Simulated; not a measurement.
# ClF3H2OZr: two geometries relaxed, part 2 of 2

Are the two ends of the reaction (ligand exchange) separate minima, and which lies lower? Each is relaxed from a guess. Meant to form: Zr1–O6, H8–Cl2; to break: Zr1–Cl2, H8–O6. The start is a guess near the saddle point, from which both ends are pulled out.

RKS PBE/def2-SVP.

**6. End point B**

It starts where the restrained run ended.

File input.yaml:

```yaml
crystal:
  periodic: [false, false, false]
  atoms:
    - { symbol: Zr, position_ang: [-0.432426, -0.154488, -0.483699] }
    - { symbol: Cl, position_ang: [-0.218365, 1.018871, 3.034674] }
    - { symbol: F, position_ang: [1.262667, -0.834464, 0.077512] }
    - { symbol: F, position_ang: [-0.412299, 1.737965, -0.753165] }
    - { symbol: F, position_ang: [-0.82861, -0.912062, -2.188386] }
    - { symbol: O, position_ang: [-1.916056, -0.716608, 0.776473] }
    - { symbol: H, position_ang: [-2.84615, -0.989134, 0.706921] }
    - { symbol: H, position_ang: [-1.222762, 0.22022, 2.64697] }
basis:
  gaussian: { orbitals: def2-SVP }
hamiltonian:
  xc: pbe
relax:
  f_tol: 0.03
  max_steps: 50
output:
  orbitals: {}
```

On the command line:

```bash
> dft run input.yaml --threads 4 --pin off --max-ram 5120MiB --backend cpu --events-out ev --progress --plain --runs-dir out
```

What it wrote, shortened:

```text
Warning: RAYON_NUM_THREADS=4 ignored (pool sized by the plan → 4); use --threads N
[...]
Functional definition: PBE
[...]
1176 factors; their error is unknown
[...]
mean field -24015.90675892 eV, -882.5682948241 hartree, gradient 1.8e-5 eV, S^2 0.000000; 0 other end points of the search recorded, 0 dependent functions left out
[...]
reference -24015.90683695 eV, -882.5682976916 hartree; 33, 33 occupied and 82, 82 virtual orbitals, 1176 factors
relax step   1: F+E_penalty+E_count = -24015.90675892 eV  Δ(F+E_penalty+E_count) = +0.000e0 eV  max|allowed force component| = 1.013e0 eV/Å  Δτ_max = 0.0000 Å  (28 SCF iters, accepted)
[...]
relax step   5: F+E_penalty+E_count = -24016.08741288 eV  Δ(F+E_penalty+E_count) = -7.668e-3 eV  max|allowed force component| = 2.045e-1 eV/Å  Δτ_max = 0.0736 Å  (30 SCF iters, accepted)
[...]
relax step   9: F+E_penalty+E_count = -24016.10229376 eV  Δ(F+E_penalty+E_count) = -1.589e-3 eV  max|allowed force component| = 4.783e-1 eV/Å  Δτ_max = 0.0874 Å  (30 SCF iters, accepted)
[...]
relax step  13: F+E_penalty+E_count = -24016.54249289 eV  Δ(F+E_penalty+E_count) = -9.224e-2 eV  max|allowed force component| = 2.392e0 eV/Å  Δτ_max = 0.1950 Å  (35 SCF iters, accepted)
[...]
relax step  17: F+E_penalty+E_count = -24016.75702234 eV  Δ(F+E_penalty+E_count) = -2.293e-2 eV  max|allowed force component| = 1.872e-1 eV/Å  Δτ_max = 0.0967 Å  (29 SCF iters, accepted)
[...]
relax step  18: F+E_penalty+E_count = -24016.76398824 eV  Δ(F+E_penalty+E_count) = -6.966e-3 eV  max|allowed force component| = 2.865e-1 eV/Å  Δτ_max = 0.0780 Å  (28 SCF iters, accepted)
[...]
1176 factors; their error is unknown
mean field -24016.76593146 eV, -882.5998688326 hartree, gradient 2.5e-5 eV, S^2 0.000000; 0 other end points of the search recorded, 0 dependent functions left out
```

**7. The output, continued: end point B relaxed**

The log, continued, shortened:

```text
[...]
reference -24016.76601057 eV, -882.5998717398 hartree; 33, 33 occupied and 82, 82 virtual orbitals, 1176 factors
relax step  19: F+E_penalty+E_count = -24016.76593146 eV  Δ(F+E_penalty+E_count) = -1.943e-3 eV  max|allowed force component| = 1.412e-1 eV/Å  Δτ_max = 0.0462 Å  (28 SCF iters, accepted)
[...]
relax step  22: F+E_penalty+E_count = -24016.78073465 eV  Δ(F+E_penalty+E_count) = -9.881e-3 eV  max|allowed force component| = 3.666e-1 eV/Å  Δτ_max = 0.1952 Å  (33 SCF iters, accepted)
[...]
relax step  25: F+E_penalty+E_count = -24016.84677890 eV  Δ(F+E_penalty+E_count) = -2.351e-2 eV  max|allowed force component| = 5.881e-1 eV/Å  Δτ_max = 0.1935 Å  (34 SCF iters, accepted)
[...]
relax step  28: F+E_penalty+E_count = -24016.87610643 eV  Δ(F+E_penalty+E_count) = -1.106e-3 eV  max|allowed force component| = 3.395e-1 eV/Å  Δτ_max = 0.1000 Å  (30 SCF iters, accepted)
[...]
reference -24016.88426643 eV, -882.6042175624 hartree; 33, 33 occupied and 82, 82 virtual orbitals, 1176 factors
Total energy: -24016.88426643 eV, -882.6042175624 hartree
Atom 0 at    -0.035835     0.059493     0.068921 Å, force     0.003467     0.006541     0.003962 eV/Å
Atom 1 at     0.283019     0.134791     2.455092 Å, force    -0.000594    -0.000990     0.000827 eV/Å
Atom 2 at     1.782261    -0.142421    -0.478263 Å, force    -0.002561     0.001608    -0.000895 eV/Å
Atom 3 at    -0.515686     1.712710    -0.755834 Å, force     0.001063    -0.001914    -0.000369 eV/Å
Atom 4 at    -0.772506    -1.510878    -0.768280 Å, force    -0.002195    -0.006324    -0.003119 eV/Å
Atom 5 at    -2.289581    -0.023129     0.868718 Å, force    -0.008619    -0.014493     0.007724 eV/Å
Atom 6 at    -2.765526    -0.826590     0.579182 Å, force     0.003759     0.006570    -0.008518 eV/Å
Atom 7 at    -2.300147    -0.033676     1.847764 Å, force     0.005681     0.009002     0.000389 eV/Å
Dipole moment:    -0.839155    -0.260081     0.308356 e Å
```

Wall time 77 s (4 threads of Arm Neoverse N1, shared host); peak memory 0.17 GiB.

The steps of the relaxation, one in 2:

| step | energy from step 1 (eV) | largest force component (eV/Å) |
| --- | --- | --- |
| 1 | 0.0000 | 1.0131 |
| 3 | -0.1506 | 0.3910 |
| 5 | -0.1807 | 0.2045 |
| 7 | -0.1921 | 0.1432 |
| 9 | -0.1955 | 0.4783 |
| 11 | -0.3066 | 0.7996 |
| 13 | -0.6357 | 2.3917 |
| 15x | -0.7556 | 1.6550 |
| 17 | -0.8503 | 0.1872 |
| 19 | -0.8592 | 0.1412 |
| 21 | -0.8641 | 0.0743 |
| 23 | -0.8848 | 0.4273 |
| 25 | -0.9400 | 0.5881 |
| 27 | -0.9682 | 0.3209 |
| 29 | -0.9768 | 0.0815 |
| 31 | -0.9774 | 0.0145 |

Step 1 is the start. 2 steps were tried and not accepted (15, 26; marked x where the table lists them).

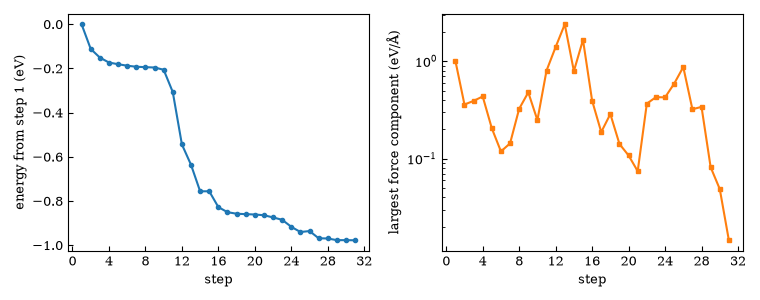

How energy and force went from step to step.

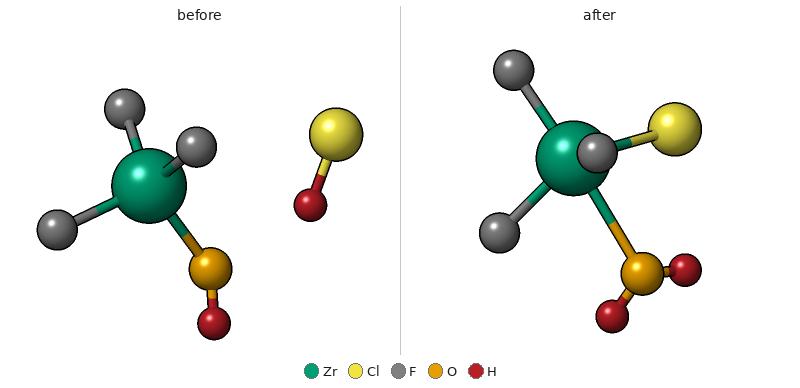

The structure before (left) and after (right), drawn at the same scale.

After: Bond lengths: Zr1–Cl2 2.409 Å, Zr1–F3 1.909 Å, Zr1–F4 1.909 Å, Zr1–F5 1.926 Å, Zr1–O6 2.393 Å, O6–H7 0.978 Å, O6–H8 0.979 Å. Angles: Cl2–Zr1–F3 99.3°, Cl2–Zr1–F4 115.7°, Cl2–Zr1–F5 120.4°, Cl2–Zr1–O6 78.1°, F3–Zr1–F4 102.0°, F3–Zr1–F5 98.8°, F3–Zr1–O6 171.5°, F4–Zr1–F5 115.0°, F4–Zr1–O6 86.4°, F5–Zr1–O6 75.9°, Zr1–O6–H7 112.8°, Zr1–O6–H8 110.2°, H7–O6–H8 106.4°.

Pairs that crossed the distance rule for bonds on the way: came closer Zr1–Cl2, O6–H8; moved apart Cl2–H8.

**8. Summary of results**

This closing draws on all 2 parts.

| quantity | value |
| --- | --- |
| end A | 11 moves, 0.537 eV lower |
| end B | 28 moves, 0.977 eV lower |
| largest difference between the ends | 0.01 Å |
| end B relative to end A | -0.000 eV |

In words: The two relaxations end at one structure, within 0.01 Å: no second minimum was found from this start, which doesn't rule one out.
